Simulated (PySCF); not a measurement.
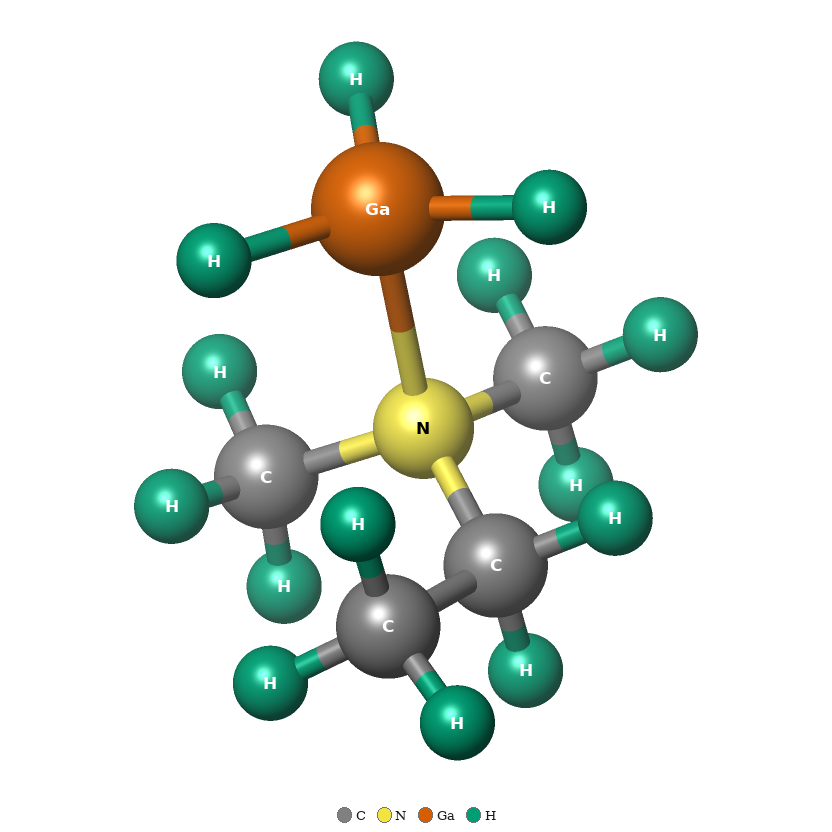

Computed geometry: PBE0-D3(BJ)/def2-SVP optimisation. No frequency run is at hand to confirm it as a minimum. Program: PySCF 2.14.0.

Compare HOMO–LUMO gap (eV), HOMO energy (eV) at these levels: CAM-B3LYP/def2-SVPD; LC-wPBE/def2-SVPD; PBE0/6-31G*; PBE0/def2-SVP; PBE0/def2-TZVP; ωB97X-D/def2-SVPD.

```tsv
level	HOMO–LUMO gap (eV)	HOMO energy (eV)
CAM-B3LYP/def2-SVPD	9.63	−8.75
LC-wPBE/def2-SVPD	11.92	−10.11
PBE0/6-31G*	8.17	−7.31
PBE0/def2-SVP	8.14	−7.30
PBE0/def2-TZVP	7.91	−7.37
ωB97X-D/def2-SVPD	11.00	−9.24
```

Timing: 6 timed runs behind this (inputs of 20 atoms) needed 23 s to 9.6 min of wall time each (median 4.1 min), on one thread (processor not recorded).
